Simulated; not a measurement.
# In₃GaAs₄: crystal structure

In₃GaAs₄ in the orthorhombic space group Amm2; a = 4.239 Å, b = 8.487 Å and c = 12.018 Å. This is the relaxed structure, by r²SCAN.

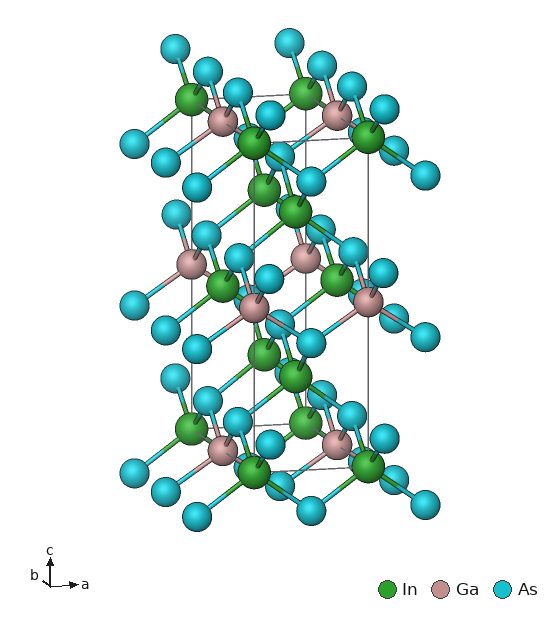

The frame is the conventional cell. Atoms beyond the cell are drawn where they complete the neighbours of those inside.

Around each In lie four As, at the corners of a tetrahedron, 2.60–2.66 Å away. Each Ga has four As neighbours, 2.49–2.54 Å away, at the corners of a tetrahedron. The InAs₄ tetrahedra share corners with one another. The GaAs₄ tetrahedra share corners with one another. The bonds link all atoms into one three-dimensional net.

With 2 formula units in a cell of 432.4 Å³ the density is 5.48 g/cm³. This arrangement was built for the calculation; it isn't taken from a measured crystal.

Run time: 6.6 min on 4 threads of Intel Xeon at 2.50GHz (Skylake/Cascade Lake), shared host (cell relaxation, r2SCAN, In3GaAs4, 8 atoms, k-mesh 8×6×6, cutoff 500 eV).
